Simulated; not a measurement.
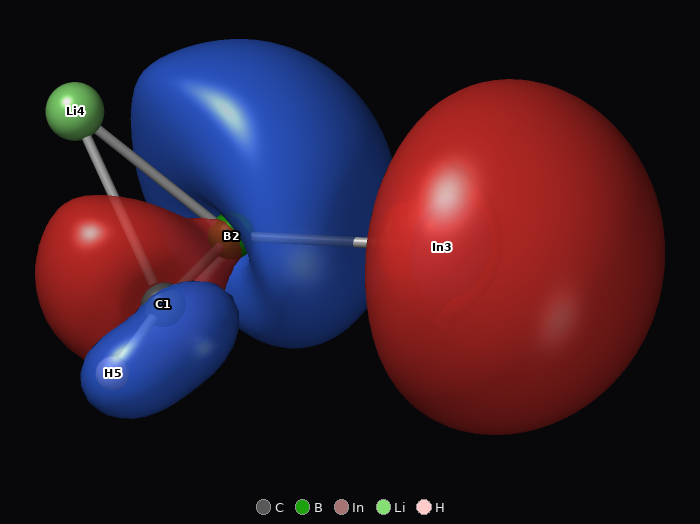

Figure. CHBInLi. One frontier orbital at ±0.08 Å⁻³ᐟ² (red and blue are the two phases), seen at a tilt.

Geometry: r2SCAN-D4/def2-TZVP; core potentials replace the inner electrons of In.

These are results of an electronic-structure code, isolated molecule in a Gaussian basis; Kohn-Sham density functional theory, functional PBE0, not measurements.

```xyz
5

C     0.0300    1.8689   -0.7607
B    -0.8086    2.7465   -0.1494
In   -2.7892    1.7573   -0.6381
Li    0.3809    3.8417   -1.4719
H     0.6973    1.0873   -1.0870
```

### Which orbital is it: HOMO or LUMO?

The HOMO, at −5.02 eV. It lies mainly on In3 (about 50 %), B2 (about 35 %) and C1 (about 10 %).

Timing: the run behind this (5 atoms in its input) took 3.6 s of wall time on 2 threads of Arm Neoverse V1. The host was shared with other jobs. The program was a development build.
